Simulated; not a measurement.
# TaSb4Ir3 (stack of thin films): how the settings move a single-point run

Aim: see which settings change the result for TaSb4Ir3 (stack of thin films), by how much, and at what cost.

Program: an electronic-structure code. Level of theory: reference: DFT r2SCAN, plane waves, PAW, scalar-relativistic, collinear spin. These are calculated values, not measurements.

### 1 The structure to begin with

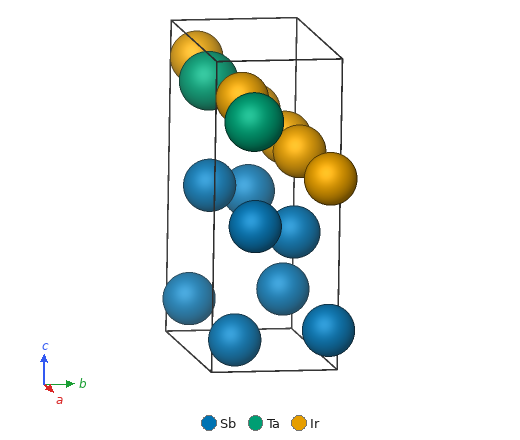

The starting structure, seen slightly off an axis (antimony blue, tantalum teal, iridium amber). 2×1×1 cells are drawn.

Structure file:

```
Sb Ta Ir
1.0
     5.71972   -0.08385    0.20774
    -0.05534    3.74896   -0.07055
     0.33215   -0.17090    9.32502
Sb Ta Ir
4 1 3
Cartesian
  0.3395 0.5783 1.0293
  0.4336 2.2295 4.1997
  3.3412 2.5857 1.9913
  3.4437 0.3005 5.1836
  4.7242 -0.1411 8.6264
  1.7835 0.2406 8.5710
  5.8168 1.8935 7.1400
  2.8658 1.7058 7.2245
```

### 2 Reference

input.yaml reads:

```yaml
crystal:
  lattice:
    - [5.719716, -0.083847, 0.207744]
    - [-0.055342, 3.748963, -0.070552]
    - [0.33215, -0.1709, 9.325015]
  atoms:
    - { symbol: Sb, position: [0.054492, 0.160501, 0.110385] }
    - { symbol: Sb, position: [0.055419, 0.616623, 0.453802] }
    - { symbol: Sb, position: [0.579079, 0.712047, 0.206028] }
    - { symbol: Sb, position: [0.571626, 0.117729, 0.544042] }
    - { symbol: Ta, position: [0.773421, 0.021065, 0.908007] }
    - { symbol: Ir, position: [0.259814, 0.111656, 0.914198] }
    - { symbol: Ir, position: [0.978956, 0.561081, 0.748119] }
    - { symbol: Ir, position: [0.461273, 0.500342, 0.768257] }
kpoints:
  mp_grid: { grid: [3, 5, 2], shift: [0.0, 0.5, 0.0] }
magnetization:
  spin_polarized: true
scf:
  occupations: { method: gaussian, width: 0.0106 }
hamiltonian:
  pseudopotentials: { kind: paw }
  xc: r2scan
basis:
  ecutwfc: 500
output:
  forces: true
  stress: true
  eigenvalues: true
  write_density: true
  write_potential: true
  elf: true
  volumetric_format: npy
```

Started as:

```
$ dft run input.yaml --threads 1 --pin off --max-ram 2560MiB --backend cpu --events-out ev --progress --plain --runs-dir out
```

The program printed (excerpt; [...] marks lines left out):

```text
Warning: RAYON_NUM_THREADS=1 ignored (pool sized by the plan → 1); use --threads N
band count auto-derived: 76 (N_el = 124.0; filled up to band 62; 75 by the electrons, moments and atoms)
[...]
Pseudopotentials: kind: paw
Pseudopotential: Sb, paw, valence charge 15, recommended cutoff 500 eV (meta_gga), Sb.paw
Pseudopotential: Ta, paw, valence charge 13, recommended cutoff 500 eV (meta_gga), Ta.paw
Pseudopotential: Ir, paw, valence charge 17, recommended cutoff 500 eV (meta_gga), Ir.paw
Functional definition: r2SCAN
[...]
Crystal: 8 atoms, lattice volume = 199.589 Å³
Basis set: ecut = 500 eV, 5063 PW (Γ), exchange–correlation on 180×120×288 points (64 copies of the dense FFT grid, shifted against one another)
[...]
Entropy (-TS):   -0.000017 eV (-0.002 meV/atom)
Fermi energy:    12.553706 eV
[...]
--- Forces (eV/Å), atoms counted from 1 ---
  atom   1  Sb    -4.78220448     1.55725176    13.08905724
  atom   2  Sb    -0.44751913     0.06203168     0.43016637
  atom   3  Sb     0.39486006    -0.05221934    -0.92463478
  atom   4  Sb     0.35944753    -0.23087223     0.33041765
  atom   5  Ta    -2.51206499    -0.57163684    -3.10654366
  atom   6  Ir     4.03205796    -4.28462464    -9.71009344
  atom   7  Ir    -0.08646271    -0.17674357     1.32293427
  atom   8  Ir     3.04188171     3.69681489    -1.43130073
[...]
--- Stress (GPa, compression-positive) ---
       -0.237178       2.176764     -10.162946
        2.176764      -5.499278       0.321076
      -10.162946       0.321076      11.467273
  P = ⅓ Tr σ = 1.9103 GPa (19.103 kbar)
--- Band table (eV; the first three rows and the last of 32) ---
[...]
```

Wall time 3.1 min (1 thread of Intel Xeon 6975P-C (Granite Rapids), shared host); peak memory 1.1 GiB.

(Part 1 of 3 ends here.)
